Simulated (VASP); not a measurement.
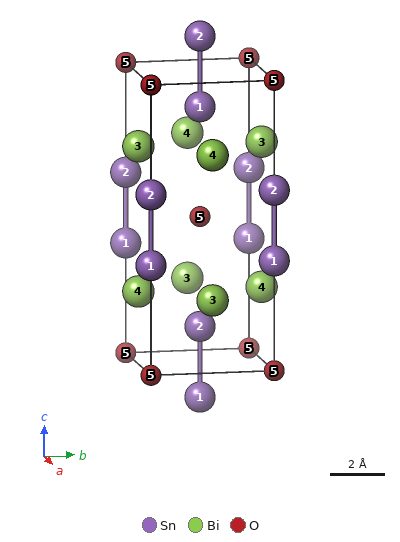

Fig. 1: The structure as given in the input (ball-and-stick view of the cell 2 times as large as that of the calculation, set on its symmetry axes, seen slightly off an axis; atoms are numbered from 1 in the order of the input). An atom can appear more than once, as a periodic image.

# Run report: Sn$_{2}$Bi$_{2}$O, geometry relaxation (part 1 of 5)

Sn$_{2}$Bi$_{2}$O (I4/mmm, 5 atoms in the cell), computed with Kohn-Sham DFT of a periodic cell, PBE, VASP PAW PBE potentials, recommended, no spin polarisation (VASP 6.6.1).

The structure was made by swapping elements on the sites of another compound; it need not be a known phase. The run did not end well.

INCAR:
```
ALGO = Fast
EDIFF = 1E-4
EDIFFG = -0.08
ENCUT = 520
GGA = PE
IBRION = 2
ISIF = 3
ISMEAR = 0
LASPH = True
LCHARG = False
LREAL = False
LWAVE = False
NELM = 60
NSW = 24
PREC = Normal
SIGMA = 0.15
```

KPOINTS:
```
k-points
0
Gamma
  4 4 4
```

POSCAR:
```
Sn2Bi2O
1.0
   -2.3463089800      2.3463089800      5.5073365500
    2.3463089800     -2.3463089800      5.5073365500
    2.3463089800      2.3463089800     -5.5073365500
Sn Bi O
2 2 1
Direct
    0.3783000100      0.3783000100      0.0000000000
    0.6216999900      0.6216999900      0.0000000000
    0.7500000000      0.2500000000      0.5000000000
    0.2500000000      0.7500000000      0.5000000000
    0.0000000000      0.0000000000      0.0000000000
```

Hardware: 1 thread of Intel Xeon (Sapphire Rapids), 64 GiB of memory available, shared host.

Run as:
```bash
cat potpaw_PBE.64/Sn_d/POTCAR potpaw_PBE.64/Bi_d/POTCAR potpaw_PBE.64/O/POTCAR > POTCAR
mpirun -np 1 vasp_std > vasp.out
```

OSZICAR:
```
N       E                     dE             d eps       ncg     rms          rms(c)
DAV:   1     0.765932414369E+03    0.76593E+03   -0.32849E+04   994   0.246E+03
DAV:   2     0.986366936488E+02   -0.66730E+03   -0.65103E+03   988   0.643E+02
DAV:   3    -0.127138020576E+02   -0.11135E+03   -0.10681E+03  1212   0.235E+02
DAV:   4    -0.193583193298E+02   -0.66445E+01   -0.66054E+01  1126   0.593E+01
DAV:   5    -0.195791547033E+02   -0.22084E+00   -0.22077E+00  1250   0.108E+01    0.118E+01
RMM:   6    -0.202717155819E+02   -0.69256E+00   -0.72060E+00  1014   0.787E+00    0.239E+01
RMM:   7    -0.164319209468E+02    0.38398E+01   -0.34178E+00  1052   0.628E+00    0.558E+00
RMM:   8    -0.157369049587E+02    0.69502E+00   -0.27074E-01  1114   0.301E+00    0.405E+00
RMM:   9    -0.155472127726E+02    0.18969E+00   -0.10407E+00  1085   0.279E+00    0.580E+00
RMM:  10    -0.152820704642E+02    0.26514E+00   -0.23771E-01  1266   0.177E+00    0.389E-01
RMM:  11    -0.152897620153E+02   -0.76916E-02   -0.41424E-02  1246   0.845E-01    0.782E-01
RMM:  12    -0.152859604594E+02    0.38016E-02   -0.47852E-03  1100   0.379E-01    0.536E-01
RMM:  13    -0.152830295756E+02    0.29309E-02   -0.58115E-03   919   0.241E-01    0.348E-02
RMM:  14    -0.152831379301E+02   -0.10835E-03   -0.14521E-03   810   0.131E-01    0.460E-02
RMM:  15    -0.152831777543E+02   -0.39824E-04   -0.66410E-04   683   0.826E-02
   1 F= -.15283178E+02 E0= -.15269111E+02  d E =-.152832E+02
       N       E                     dE             d eps       ncg     rms          rms(c)
DAV:   1    -0.114157788586E+03   -0.98875E+02   -0.52904E+03  1308   0.127E+03    0.594E+01
RMM:   2    -0.575173289898E+02    0.56640E+02   -0.29012E+02  1136   0.169E+02    0.364E+01
RMM:   3    -0.357522237201E+02    0.21765E+02   -0.91099E+01  1147   0.973E+01    0.257E+01
RMM:   4    -0.184549638641E+02    0.17297E+02   -0.61096E+01  1044   0.803E+01    0.113E+01
RMM:   5    -0.177463702411E+02    0.70859E+00   -0.17031E+01  1184   0.282E+01    0.148E+01
RMM:   6    -0.174005312602E+02    0.34584E+00   -0.36424E+00  1318   0.134E+01    0.659E+00
RMM:   7    -0.172517662364E+02    0.14877E+00   -0.59278E-01  1438   0.517E+00    0.648E+00
RMM:   8    -0.166722114389E+02    0.57955E+00   -0.61022E-01  1201   0.260E+00    0.441E+00
RMM:   9    -0.165779020978E+02    0.94309E-01   -0.11531E-01  1297   0.172E+00    0.583E-01
RMM:  10    -0.165786764623E+02   -0.77436E-03   -0.42965E-02  1314   0.866E-01    0.679E-01
RMM:  11    -0.165801191097E+02   -0.14426E-02   -0.27507E-02  1113   0.519E-01    0.974E-01
RMM:  12    -0.165763513454E+02    0.37678E-02   -0.95495E-03   985   0.366E-01    0.407E-01
RMM:  13    -0.165761937534E+02    0.15759E-03   -0.60873E-03   885   0.213E-01    0.219E-01
RMM:  14    -0.165760791433E+02    0.11461E-03   -0.18611E-03   786   0.175E-01    0.824E-02
RMM:  15    -0.165762078941E+02   -0.12875E-03   -0.16152E-03   668   0.102E-01    0.351E-02
RMM:  16    -0.165762941952E+02   -0.86301E-04   -0.68044E-04   649   0.817E-02
   2 F= -.16576294E+02 E0= -.16520759E+02  d E =-.129312E+01
       N       E                     dE             d eps       ncg     rms          rms(c)
DAV:   1    -0.439357767254E+02   -0.27360E+02   -0.58552E+02  1138   0.214E+02    0.346E+01
RMM:   2    -0.326280739369E+02    0.11308E+02   -0.13017E+02  1047   0.823E+01    0.175E+01
RMM:   3    -0.197846774455E+02    0.12843E+02   -0.14494E+01  1059   0.225E+01    0.993E+00
RMM:   4    -0.424861980998E+02   -0.22702E+02   -0.13282E+01  1091   0.201E+01    0.325E+01
RMM:   5    -0.176054301382E+02    0.24881E+02   -0.63006E+00  1163   0.120E+01    0.720E+00
RMM:   6    -0.242775310133E+02   -0.66721E+01   -0.23424E+01  1283   0.116E+01    0.145E+01
RMM:   7    -0.194388592299E+02    0.48387E+01   -0.32801E+00  1207   0.552E+00    0.950E+00
RMM:   8    -0.174741259124E+02    0.19647E+01   -0.37495E+00  1150   0.412E+00    0.415E+00
RMM:   9    -0.174846058300E+02   -0.10480E-01   -0.25837E-01  1303   0.176E+00    0.192E+00
RMM:  10    -0.174127772150E+02    0.71829E-01   -0.68953E-02  1093   0.945E-01    0.185E+00
RMM:  11    -0.173960295025E+02    0.16748E-01   -0.28392E-02  1145   0.614E-01    0.683E-01
RMM:  12    -0.174009264493E+02   -0.48969E-02   -0.42423E-02  1110   0.663E-01    0.136E+00
RMM:  13    -0.173755024840E+02    0.25424E-01   -0.12286E-02  1114   0.362E-01    0.813E-01
RMM:  14    -0.173765815148E+02   -0.10790E-02   -0.43626E-03   861   0.266E-01    0.977E-01
RMM:  15    -0.173739182550E+02    0.26633E-02   -0.42284E-03   847   0.213E-01    0.709E-01
RMM:  16    -0.173710547175E+02    0.28635E-02   -0.19635E-03   827   0.136E-01    0.258E-01
RMM:  17    -0.173714998192E+02   -0.44510E-03   -0.37254E-04   708   0.782E-02    0.331E-01
RMM:  18    -0.173707909750E+02    0.70884E-03   -0.13691E-03   730   0.914E-02    0.791E-02
RMM:  19    -0.173708673833E+02   -0.76408E-04   -0.20545E-04   677   0.529E-02
   3 F= -.17370867E+02 E0= -.17336363E+02  d E =-.208769E+01
       N       E                     dE             d eps       ncg     rms          rms(c)
DAV:   1    -0.173863910750E+02   -0.15600E-01   -0.43835E-01  1222   0.746E+00    0.871E-01
RMM:   2    -0.174237512746E+02   -0.37360E-01   -0.72249E-02  1073   0.193E+00    0.265E+00
RMM:   3    -0.173724335588E+02    0.51318E-01   -0.22041E-02  1158   0.623E-01    0.365E-01
RMM:   4    -0.173702338062E+02    0.21998E-02   -0.77611E-03  1093   0.848E-01    0.942E-02
RMM:   5    -0.173701936877E+02    0.40118E-04   -0.10905E-03   924   0.192E-01    0.331E-02
RMM:   6    -0.173701765410E+02    0.17147E-04   -0.26942E-04   704   0.138E-01
   4 F= -.17370177E+02 E0= -.17335704E+02  d E =-.208700E+01
       N       E                     dE             d eps       ncg     rms          rms(c)
DAV:   1    -0.184660967013E+02   -0.10959E+01   -0.64809E+01  1388   0.752E+01    0.648E+00
RMM:   2    -0.191717255821E+02   -0.70563E+00   -0.28385E+00  1116   0.160E+01    0.143E+01
RMM:   3    -0.176300701020E+02    0.15417E+01   -0.83434E-01  1054   0.569E+00    0.335E+00
RMM:   4    -0.174477968863E+02    0.18227E+00   -0.55805E-01  1111   0.714E+00    0.769E-01
RMM:   5    -0.174483924481E+02   -0.59556E-03   -0.99045E-02  1311   0.210E+00    0.335E-01
RMM:   6    -0.174479617565E+02    0.43069E-03   -0.16161E-02  1271   0.982E-01    0.137E-01
RMM:   7    -0.174482615546E+02   -0.29980E-03   -0.62423E-03  1457   0.504E-01    0.925E-02
RMM:   8    -0.174483146550E+02   -0.53100E-04   -0.11240E-03   996   0.212E-01    0.262E-02
RMM:   9    -0.174483550770E+02   -0.40422E-04   -0.46251E-04   731   0.114E-01
   5 F= -.17448355E+02 E0= -.17410018E+02  d E =-.781785E-01
       N       E                     dE             d eps       ncg     rms          rms(c)
DAV:   1    -0.174644849585E+02   -0.16170E-01   -0.83971E-01  1370   0.771E+00    0.796E-01
RMM:   2    -0.174757086884E+02   -0.11224E-01   -0.53609E-02  1096   0.180E+00    0.169E+00
RMM:   3    -0.174518336562E+02    0.23875E-01   -0.14412E-02  1129   0.622E-01    0.438E-01
RMM:   4    -0.174491267996E+02    0.27069E-02   -0.77850E-03  1111   0.833E-01    0.506E-02
RMM:   5    -0.174491781937E+02   -0.51394E-04   -0.11955E-03  1081   0.203E-01    0.395E-02
RMM:   6    -0.174491833367E+02   -0.51430E-05   -0.28913E-04   719   0.137E-01
   6 F= -.17449183E+02 E0= -.17411301E+02  d E =-.790068E-01
       N       E                     dE             d eps       ncg     rms          rms(c)
DAV:   1    -0.175381739371E+02   -0.88996E-01   -0.31004E+00  1358   0.162E+01    0.178E+00
RMM:   2    -0.175728408225E+02   -0.34667E-01   -0.25174E-01  1097   0.391E+00    0.322E+00
RMM:   3    -0.174708211906E+02    0.10202E+00   -0.68250E-02  1139   0.131E+00    0.102E+00
RMM:   4    -0.174560689357E+02    0.14752E-01   -0.37749E-02  1131   0.181E+00    0.165E-01
RMM:   5    -0.174560766822E+02   -0.77464E-05   -0.63018E-03  1307   0.445E-01    0.840E-02
RMM:   6    -0.174560756010E+02    0.10812E-05   -0.12445E-03  1154   0.280E-01    0.416E-02
RMM:   7    -0.174561050391E+02   -0.29438E-04   -0.55394E-04   848   0.143E-01
   7 F= -.17456105E+02 E0= -.17419398E+02  d E =-.692170E-02
       N       E                     dE             d eps       ncg     rms          rms(c)
DAV:   1    -0.174751434572E+02   -0.19068E-01   -0.66374E-01  1370   0.761E+00    0.806E-01
RMM:   2    -0.174810468267E+02   -0.59034E-02   -0.49648E-02  1098   0.181E+00    0.155E+00
RMM:   3    -0.174612207957E+02    0.19826E-01   -0.13459E-02  1152   0.600E-01    0.496E-01
RMM:   4    -0.174578113567E+02    0.34094E-02   -0.82926E-03  1136   0.851E-01    0.597E-02
RMM:   5    -0.174578477866E+02   -0.36430E-04   -0.13590E-03  1119   0.206E-01    0.386E-02
RMM:   6    -0.174578574943E+02   -0.97077E-05   -0.31812E-04   759   0.139E-01
   8 F= -.17457857E+02 E0= -.17421848E+02  d E =-.867416E-02
       N       E                     dE             d eps       ncg     rms          rms(c)
DAV:   1    -0.175276413687E+02   -0.69794E-01   -0.26065E+00  1358   0.150E+01    0.162E+00
RMM:   2    -0.175476063055E+02   -0.19965E-01   -0.20308E-01  1098   0.359E+00    0.283E+00
RMM:   3    -0.174717459372E+02    0.75860E-01   -0.54974E-02  1150   0.120E+00    0.972E-01
RMM:   4    -0.174586434969E+02    0.13102E-01   -0.31941E-02  1133   0.166E+00    0.146E-01
RMM:   5    -0.174586660704E+02   -0.22573E-04   -0.52465E-03  1294   0.407E-01    0.778E-02
RMM:   6    -0.174586613732E+02    0.46973E-05   -0.10443E-03  1128   0.257E-01    0.312E-02
RMM:   7    -0.174586900864E+02   -0.28713E-04   -0.45681E-04   805   0.135E-01
   9 F= -.17458690E+02 E0= -.17423916E+02  d E =-.950675E-02
       N       E                     dE             d eps       ncg     rms          rms(c)
DAV:   1    -0.174694862343E+02   -0.10825E-01   -0.40805E-01  1340   0.603E+00    0.639E-01
RMM:   2    -0.174746751771E+02   -0.51889E-02   -0.30313E-02  1101   0.142E+00    0.137E+00
RMM:   3    -0.174609662716E+02    0.13709E-01   -0.84383E-03  1136   0.468E-01    0.382E-01
RMM:   4    -0.174588308443E+02    0.21354E-02   -0.52447E-03  1133   0.675E-01    0.616E-02
RMM:   5    -0.174588117346E+02    0.19110E-04   -0.83327E-04  1001   0.161E-01
  10 F= -.17458812E+02 E0= -.17423473E+02  d E =-.962840E-02
       N       E                     dE             d eps       ncg     rms          rms(c)
DAV:   1    -0.174795309459E+02   -0.20700E-01   -0.61720E-01  1284   0.516E+00    0.634E-01
RMM:   2    -0.174808132828E+02   -0.12823E-02   -0.22509E-02  1078   0.105E+00    0.138E+00
RMM:   3    -0.174692455357E+02    0.11568E-01   -0.10279E-02  1184   0.526E-01    0.459E-01
RMM:   4    -0.174649786528E+02    0.42669E-02   -0.63752E-03  1166   0.508E-01    0.111E-01
RMM:   5    -0.174648868252E+02    0.91828E-04   -0.12458E-03  1117   0.242E-01    0.303E-02
RMM:   6    -0.174649190757E+02   -0.32251E-04   -0.47153E-04   829   0.135E-01
  11 F= -.17464919E+02 E0= -.17430264E+02  d E =-.610734E-02
       N       E                     dE             d eps       ncg     rms          rms(c)
DAV:   1    -0.176188895397E+02   -0.15400E+00   -0.55791E+00  1272   0.155E+01    0.190E+00
RMM:   2    -0.176006351892E+02    0.18254E-01   -0.18536E-01  1086   0.307E+00    0.351E+00
RMM:   3    -0.175268979728E+02    0.73737E-01   -0.87083E-02  1207   0.154E+00    0.144E+00
RMM:   4    -0.174861049833E+02    0.40793E-01   -0.59100E-02  1169   0.158E+00    0.360E-01
RMM:   5    -0.174852671497E+02    0.83783E-03   -0.10504E-02  1227   0.748E-01    0.131E-01
RMM:   6    -0.174854673227E+02   -0.20017E-03   -0.42323E-03  1193   0.386E-01    0.386E-02
RMM:   7    -0.174855066407E+02   -0.39318E-04   -0.77403E-04   958   0.180E-01
  12 F= -.17485507E+02 E0= -.17452709E+02  d E =-.266949E-01
       N       E                     dE             d eps       ncg     rms          rms(c)
DAV:   1    -0.180650793328E+02   -0.57961E+00   -0.22522E+01  1230   0.309E+01    0.381E+00
RMM:   2    -0.178650777868E+02    0.20000E+00   -0.76435E-01  1084   0.640E+00    0.535E+00
RMM:   3    -0.177160792655E+02    0.14900E+00   -0.35791E-01  1183   0.326E+00    0.313E+00
RMM:   4    -0.175311744719E+02    0.18490E+00   -0.23617E-01  1158   0.326E+00    0.733E-01
RMM:   5    -0.175287184186E+02    0.24561E-02   -0.41517E-02  1269   0.146E+00    0.273E-01
RMM:   6    -0.175292616543E+02   -0.54324E-03   -0.14440E-02  1260   0.698E-01    0.834E-02
RMM:   7    -0.175294755283E+02   -0.21387E-03   -0.29941E-03  1151   0.334E-01    0.505E-02
RMM:   8    -0.175295546370E+02   -0.79109E-04   -0.86028E-04   863   0.154E-01
  13 F= -.17529555E+02 E0= -.17497076E+02  d E =-.707429E-01
       N       E                     dE             d eps       ncg     rms          rms(c)
DAV:   1    -0.198287540148E+02   -0.22993E+01   -0.92911E+01  1170   0.620E+01    0.780E+00
RMM:   2    -0.183528925414E+02    0.14759E+01   -0.30840E+00  1070   0.131E+01    0.608E+00
RMM:   3    -0.186521528840E+02   -0.29926E+00   -0.21345E+00  1110   0.726E+00    0.743E+00
RMM:   4    -0.176490990556E+02    0.10031E+01   -0.79387E-01  1080   0.579E+00    0.275E+00
RMM:   5    -0.176244747711E+02    0.24624E-01   -0.37567E-01  1316   0.319E+00    0.151E+00
RMM:   6    -0.176183348275E+02    0.61399E-02   -0.54260E-02  1185   0.139E+00    0.101E+00
RMM:   7    -0.176083954236E+02    0.99394E-02   -0.16915E-02  1308   0.641E-01    0.217E-01
RMM:   8    -0.176087327459E+02   -0.33732E-03   -0.44992E-03  1112   0.336E-01    0.127E-01
RMM:   9    -0.176087682193E+02   -0.35473E-04   -0.17669E-03   965   0.194E-01    0.292E-02
RMM:  10    -0.176088516182E+02   -0.83399E-04   -0.67196E-04   751   0.129E-01
  14 F= -.17608852E+02 E0= -.17577821E+02  d E =-.150040E+00
       N       E                     dE             d eps       ncg     rms          rms(c)
DAV:   1    -0.270465852807E+02   -0.94378E+01   -0.40197E+02  1068   0.127E+02    0.172E+01
RMM:   2    -0.203598388683E+02    0.66867E+01   -0.17257E+01  1072   0.316E+01    0.975E+00
RMM:   3    -0.173324382189E+02    0.30274E+01   -0.83518E+00  1100   0.179E+01    0.229E+00
RMM:   4    -0.175389699882E+02   -0.20653E+00   -0.22368E+00  1298   0.117E+01    0.326E+00
RMM:   5    -0.175126126321E+02    0.26357E-01   -0.51247E-01  1346   0.405E+00    0.204E+00
RMM:   6    -0.175049418194E+02    0.76708E-02   -0.72308E-02  1284   0.184E+00    0.120E+00
RMM:   7    -0.175072849427E+02   -0.23431E-02   -0.43681E-02  1271   0.112E+00    0.428E-01
RMM:   8    -0.175077398449E+02   -0.45490E-03   -0.95028E-03  1331   0.572E-01    0.132E-01
RMM:   9    -0.175081420103E+02   -0.40217E-03   -0.44376E-03  1075   0.252E-01    0.347E-02
RMM:  10    -0.175083046499E+02   -0.16264E-03   -0.19400E-03   823   0.164E-01    0.140E-02
RMM:  11    -0.175084095136E+02   -0.10486E-03   -0.11845E-03   684   0.101E-01    0.898E-03
RMM:  12    -0.175084777093E+02   -0.68196E-04   -0.78576E-04   666   0.809E-02
  15 F= -.17508478E+02 E0= -.17472916E+02  d E =-.496660E-01
       N       E                     dE             d eps       ncg     rms          rms(c)
DAV:   1    -0.183691405775E+02   -0.86073E+00   -0.30786E+01  1280   0.414E+01    0.453E+00
RMM:   2    -0.178326176914E+02    0.53652E+00   -0.10082E+00  1096   0.910E+00    0.370E+00
RMM:   3    -0.179025837520E+02   -0.69966E-01   -0.54746E-01  1107   0.391E+00    0.521E+00
RMM:   4    -0.175518190536E+02    0.35076E+00   -0.28687E-01  1093   0.366E+00    0.596E-01
RMM:   5    -0.175519746239E+02   -0.15557E-03   -0.86897E-02  1307   0.179E+00    0.247E-01
RMM:   6    -0.175523599998E+02   -0.38538E-03   -0.17273E-02  1377   0.797E-01    0.875E-02
RMM:   7    -0.175527180220E+02   -0.35802E-03   -0.44326E-03  1202   0.346E-01    0.497E-02
RMM:   8    -0.175527985101E+02   -0.80488E-04   -0.10803E-03   884   0.162E-01    0.214E-02
RMM:   9    -0.175528466665E+02   -0.48156E-04   -0.56501E-04   693   0.103E-01
  16 F= -.17552847E+02 E0= -.17518330E+02  d E =-.940349E-01
       N       E                     dE             d eps       ncg     rms          rms(c)
DAV:   1    -0.195315875829E+02   -0.19788E+01   -0.74136E+01  1274   0.647E+01    0.709E+00
RMM:   2    -0.183021571265E+02    0.12294E+01   -0.25308E+00  1091   0.146E+01    0.596E+00
RMM:   3    -0.183630904497E+02   -0.60933E-01   -0.12766E+00  1109   0.602E+00    0.742E+00
RMM:   4    -0.176005149732E+02    0.76258E+00   -0.65599E-01  1098   0.551E+00    0.980E-01
RMM:   5    -0.175979268505E+02    0.25881E-02   -0.21046E-01  1213   0.271E+00    0.406E-01
RMM:   6    -0.175977112813E+02    0.21557E-03   -0.43322E-02  1308   0.134E+00    0.131E-01
```

The PBE cell relaxation behind this (5 atoms in its input) lasted 8.5 min of wall time on one MPI rank of Intel Xeon Platinum 8488C (Sapphire Rapids). The machine was shared, so the time is rough.
